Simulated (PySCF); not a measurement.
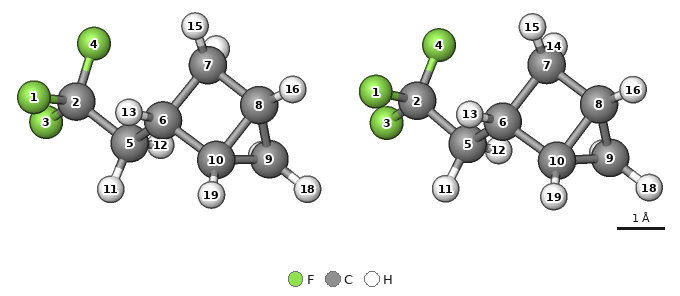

Two geometries of C₇H₉F₃, drawn at one scale. One is the start of a relaxation, the other its converged end. Style: ball-and-stick. Shown at a tilt.

These are results of PBE0-D3(BJ)/def2-SVP geometry optimisation, gas phase in PySCF 2.14.0, density-fitted response routines, not measurements. 

Which geometry has the lower energy?

The right one is the relaxed one. The start comes from GFN2-xTB. An F atom moves most after the best rigid fit: 0.15 Å. By element the largest moves are F 0.15 Å, H 0.13 Å, C 0.06 Å. Among the contacts that change: C–H 1.079 → 1.097 Å, C–C 1.509 → 1.522 Å, C–C 1.527 → 1.517 Å, C–C 1.547 → 1.557 Å. Among the angles between lasting bonds that change: C–C–C 111.5° → 113.6°. The energy falls by 5.24 kJ/mol in 4 geometry steps. Largest force component: 0.72 eV/Å at the start, 0.021 eV/Å at the end. The run took of the order of 2.9 core-minutes on a shared host.
